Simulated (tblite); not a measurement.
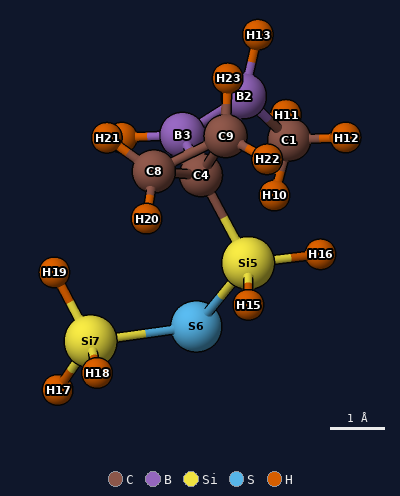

The structure (ball-and-stick view, seen at a tilt; atoms are numbered from 1 in the order of the input).

# Frequency calculation, with input and output: C₄H₁₄B₂SSi₂

- system: C₄H₁₄B₂SSi₂, SMILES CBBC1([SiH2]S[SiH3])CC1
- method: GFN2-xTB harmonic vibrations, gas phase (tblite 0.8.0)

It belongs to a series of runs on one base structure; here: BH inserted into a C-B bond.

## Input file
```
{"job": {"kind": "ir", "xc": "GFN2-xTB", "basis": "xTB"}, "charge": 0, "multiplicity": 1}
C     -3.023388     0.676894    -0.950236
B     -2.465150    -0.581488    -0.170258
B     -0.899779    -1.027181    -0.287406
C      0.215608    -0.382653     0.607798
Si     0.624902     1.387807     0.091891
S      0.907073     1.577125    -2.033141
Si     2.526644     0.226353    -2.429532
C      1.351538    -1.182986     1.194000
C      0.296577    -0.625334     2.093942
H     -2.299894     1.171602    -1.593599
H     -3.884657     0.406472    -1.560098
H     -3.389473     1.413179    -0.234526
H     -3.263442    -1.151647     0.483187
H     -0.525883    -1.807867    -1.089435
H      1.869544     1.808067     0.742393
H     -0.455196     2.327541     0.365601
H      2.808609     0.448867    -3.837024
H      3.651141     0.599313    -1.576455
H      2.098907    -1.137565    -2.148641
H      2.342496    -0.750870     1.245445
H      1.361382    -2.250099     1.020348
H      0.564622     0.190246     2.751331
H     -0.416935    -1.308794     2.531801
```

The first line tells a small driver script what to run in tblite; the rest is the geometry in Å.

Launch command:
```bash
OMP_NUM_THREADS=1 python <driver script> task.json out
```

## Log
```
mode    cm-1     km/mol
  1      19.1      0.65
  2      34.3      1.06
  3      45.8      3.01
  4      63.2      3.04
  5      80.7      0.34
  6      93.1      0.38
  7     107.2      3.10
  8     128.6      1.59
  9     146.2      0.46
 10     175.2      1.08
 11     224.0      1.49
 12     248.9      1.20
 13     271.5      1.96
 14     349.8      4.10
 15     467.6     10.43
 16     482.4     13.01
 17     506.1    164.28
 18     530.3     46.49
 19     555.8     16.10
 20     570.6     48.77
 21     597.6     20.45
 22     639.6     12.06
 23     680.1      8.34
 24     712.4    528.30
 25     725.2      2.77
 26     751.4     59.01
 27     767.9    303.23
 28     770.7    292.18
 29     782.4    315.83
 30     799.5     88.03
 31     812.5      1.32
 32     837.5      2.85
 33     887.3     62.65
 34     932.5      0.35
 35     939.5     20.09
 36    1003.7      7.41
 37    1019.4     28.49
 38    1056.5     24.25
 39    1070.1      1.58
 40    1075.1     10.18
 41    1118.2     32.02
 42    1145.6     34.12
 43    1148.1      6.46
 44    1344.2     11.56
 45    1370.6     16.95
 46    1453.4      0.05
 47    1487.1      4.38
 48    1489.9      1.61
 49    1492.6      0.97
 50    2230.1    219.82
 51    2285.2    293.65
 52    2313.8    136.83
 53    2319.5    242.70
 54    2359.7    194.31
 55    2545.8    114.70
 56    2563.1    154.86
 57    2994.8     19.81
 58    3011.7     28.79
 59    3036.7     29.02
 60    3049.8     21.29
 61    3062.4     25.69
 62    3071.1     34.86
 63    3081.3     54.94
```

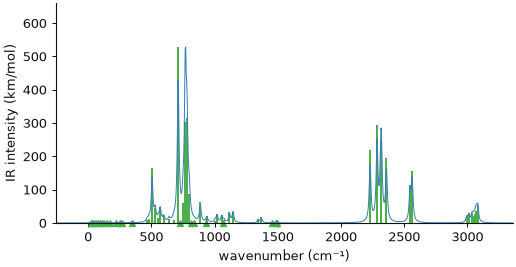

Harmonic infrared spectrum, unscaled: sticks (degenerate modes added up, dark ones marked on the axis) with a Lorentzian envelope of 16 cm⁻¹ full width, scaled to the tallest stick. 63 modes from 19 to 3081 cm⁻¹, none imaginary. The strongest line is at 712 cm⁻¹ (528 km/mol).

## Results in brief

- outcome: converged
- total energy: −676.6911 eV
- zero-point energy: 102.8380 kcal/mol
- hardware: 1 CPU thread, shared host
- wall time: 1.2 s
- peak memory: 0.19 GiB

Hardware used: one thread of Arm Neoverse V2. The machine was shared with other jobs.
